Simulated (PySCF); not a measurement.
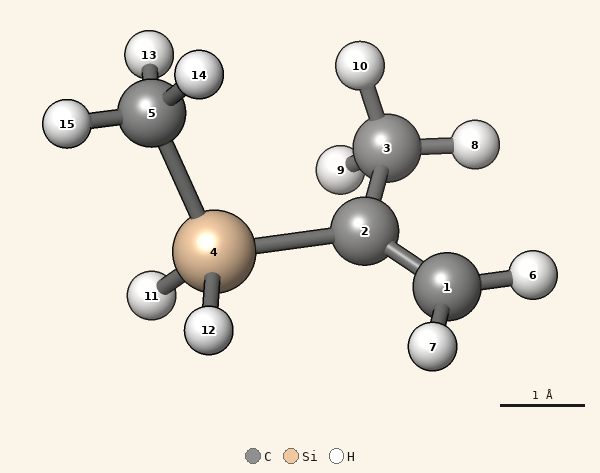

**Figure 1.** The structure as given in the input (ball-and-stick view, seen at a tilt; atoms are numbered from 1 in the order of the input).

**NMR shielding calculation, with input and output: C$_{4}$H$_{10}$Si**

C$_{4}$H$_{10}$Si, SMILES C=C(C)[SiH2]C, computed with GIAO CAM-B3LYP/pcSseg-1 NMR shielding, non-relativistic, gas phase (PySCF 2.14.0).

Some settings of this run were made unusual or wrong on purpose. The geometry comes from this level: GFN2-xTB. Figures and captions count atoms from 1; the log counts them from 0 in places.

Input file:
```
{"job": {"kind": "nmr", "xc": "CAM-B3LYP", "basis": "pcSseg-1", "pop": false, "scf": {"damp": 2.0, "max_cycle": 99}}, "charge": 0, "multiplicity": 1}
C     -1.786288    -1.029585    -0.411997
C     -0.866705    -0.324136     0.232310
C     -1.238026     0.918815     0.984721
Si     0.959449    -0.821487     0.255019
C      2.019919     0.614595    -0.397924
H     -2.828987    -0.745408    -0.424803
H     -1.537429    -1.924116    -0.957839
H     -2.310909     1.101257     0.949616
H     -0.931123     0.833417     2.026358
H     -0.724238     1.780615     0.560322
H      1.363073    -1.120670     1.637931
H      1.148076    -2.007204    -0.587855
H      1.956190     1.485501     0.248361
H      1.707022     0.919073    -1.392881
H      3.065562     0.327324    -0.455492
```

The first line tells a small driver script what to run in PySCF; the rest is the geometry in Å.

Hardware: 1 CPU thread, shared host.

Launch command:
```bash
OMP_NUM_THREADS=1 python <driver script> task.json out
```

The program's output:
```
damping 2.00 in the first 6 cycles
final grid: 110480 points
cycle   1  E = -447.7682261965  dE =  3.034e-01  |g| = 3.475e-01  |ddm| = 3.247e+00
cycle   2  E = -447.4946808883  dE =  2.735e-01  |g| = 1.097e+00  |ddm| = 6.149e-01
cycle   3  E = -440.6663581837  dE =  6.828e+00  |g| = 4.858e+00  |ddm| = 3.523e+00
cycle   4  E = -406.9708366607  dE =  3.370e+01  |g| = 1.203e+01  |ddm| = 7.572e+00
cycle   5  E = -231.7936014878  dE =  1.752e+02  |g| = 1.705e+01  |ddm| = 1.186e+01
cycle   6  E = -226.2687676766  dE =  5.525e+00  |g| = 2.460e+01  |ddm| = 4.411e+01
cycle   7  E = -213.5453072092  dE =  1.272e+01  |g| = 1.815e+01  |ddm| = 4.343e+01
cycle   8  E = -337.4349365090  dE = -1.239e+02  |g| = 1.688e+01  |ddm| = 2.194e+01
cycle   9  E = -421.3767709361  dE = -8.394e+01  |g| = 6.462e+00  |ddm| = 3.756e+01
cycle  10  E = -382.6212866118  dE =  3.876e+01  |g| = 1.248e+01  |ddm| = 3.771e+01
cycle  11  E = -414.7121889745  dE = -3.209e+01  |g| = 7.781e+00  |ddm| = 1.306e+01
cycle  12  E = -434.7423458432  dE = -2.003e+01  |g| = 4.511e+00  |ddm| = 1.107e+01
cycle  13  E = -447.4403459736  dE = -1.270e+01  |g| = 1.162e+00  |ddm| = 1.287e+01
cycle  14  E = -447.7050724035  dE = -2.647e-01  |g| = 6.672e-01  |ddm| = 1.291e+00
cycle  15  E = -447.7976670657  dE = -9.259e-02  |g| = 1.155e-01  |ddm| = 5.749e-01
cycle  16  E = -447.8007235717  dE = -3.057e-03  |g| = 5.259e-02  |ddm| = 1.639e-01
cycle  17  E = -447.8013329408  dE = -6.094e-04  |g| = 1.048e-02  |ddm| = 5.542e-02
cycle  18  E = -447.8013636470  dE = -3.071e-05  |g| = 4.132e-03  |ddm| = 1.534e-02
cycle  19  E = -447.8013686100  dE = -4.963e-06  |g| = 6.810e-04  |ddm| = 5.338e-03
cycle  20  E = -447.8013687626  dE = -1.526e-07  |g| = 3.985e-04  |ddm| = 1.301e-03
cycle  21  E = -447.8013688035  dE = -4.088e-08  |g| = 8.865e-05  |ddm| = 5.238e-04
cycle  22  E = -447.8013688064  dE = -2.878e-09  |g| = 2.856e-05  |ddm| = 1.336e-04
cycle  23  E = -447.8013688067  dE = -3.147e-10  |g| = 3.064e-06  |ddm| = 6.950e-05
converged SCF energy = -447.8013688067

GIAO shielding tensors (ppm)
atom      isotropic    diamagn.    paramagn.     s11        s22        s33       span
  0 C       48.965     252.311    -203.346    -68.597     74.236    141.255    209.852
  1 C       28.836     262.942    -234.105    -94.862      4.816    176.555    271.416
  2 C      158.805     246.726     -87.921    144.165    148.053    184.198     40.033
  3 Si     381.542     881.388    -499.846    339.922    387.721    416.982     77.060
  4 C      191.680     252.562     -60.883    186.993    191.694    196.352      9.359
  5 H       25.882      31.067      -5.185     22.567     25.348     29.732      7.165
  6 H       26.153      31.890      -5.737     23.053     24.723     30.684      7.631
  7 H       29.858      30.335      -0.477     26.309     28.445     34.819      8.510
  8 H       29.821      29.904      -0.084     26.047     28.615     34.800      8.752
  9 H       29.762      31.462      -1.700     25.318     29.891     34.076      8.758
 10 H       27.438      30.013      -2.575     24.758     25.572     31.986      7.228
 11 H       27.544      30.663      -3.119     24.139     26.286     32.207      8.068
 12 H       31.410      31.690      -0.280     26.824     29.695     37.713     10.889
 13 H       31.684      31.900      -0.216     27.608     29.153     38.292     10.684
 14 H       31.628      29.119       2.509     27.271     28.189     39.424     12.153
```

What the run reported:

```csv
quantity,value
outcome,converged
total energy,−447.801369 hartree
HOMO,−8.76 eV
LUMO,1.22 eV
dipole moment,0.64 D
"isotropic shielding, C",28.8 to 191.7 ppm
"isotropic shielding, Si",381.5 ppm
"isotropic shielding, H",25.9 to 31.7 ppm
wall time,22 s
peak memory,0.89 GiB
```

What went wrong:

Some settings of this run were drawn to be unusual or wrong. It converged; results that depend on the unusual settings are not reference values.

Hardware used: one thread of Arm Neoverse V2. The machine was shared with other jobs.
